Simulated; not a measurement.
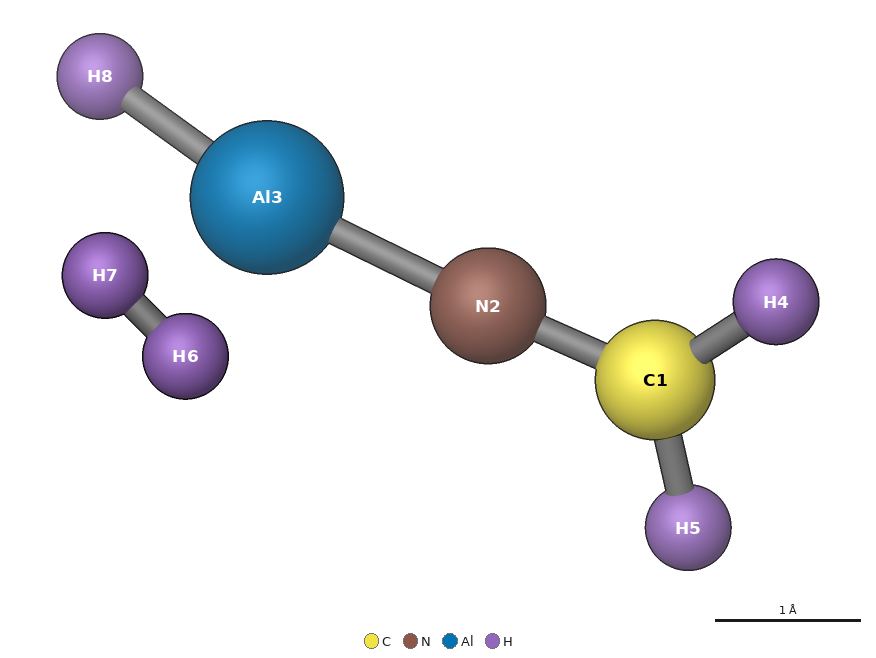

State: charge +1, singlet. The computed structure is the end point of a PBE-D4/def2-SVP optimisation. No frequency run is at hand to confirm it as a minimum.

What are the angles N2–C1–H4, N2–C1–H5, H4–C1–H5, C1–N2–Al3, N2–Al3–H8?

```tsv
angle	degrees
N2–C1–H4	121.7
N2–C1–H5	121.7
H4–C1–H5	116.6
C1–N2–Al3	176.9
N2–Al3–H8	160.9
```

The calculation behind this (8 atoms in its input) needed 15 s of wall time on 2 threads of Intel Xeon Platinum 8488C. The host was shared, and the program was a development build.
